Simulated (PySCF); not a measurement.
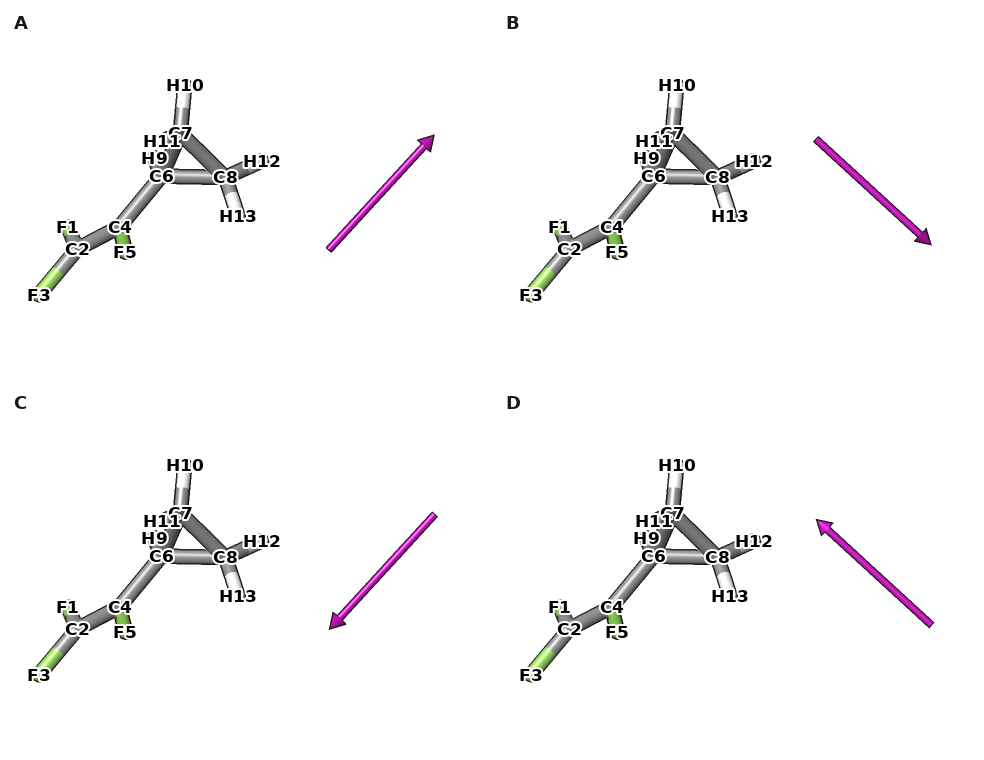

The same molecule four times, each with an arrow. The computed structure is the end point of a GFN2-xTB optimisation. No frequency run is at hand to confirm it as a minimum. Level of theory: PBE0/pcSseg-1, gas phase (PySCF 2.14.0).

Question: Which arrow points along the dipole moment, from the negative to the positive end?

Answer: A. The dipole moment is 2.16 D; it points from the side of F3 to the side of H10, H12 (the outermost atoms at the two ends).

Run time: the PBE0/pcSseg-1 NMR shielding run behind this (13 atoms in its input) took 13 s of wall time on one thread (processor not recorded).
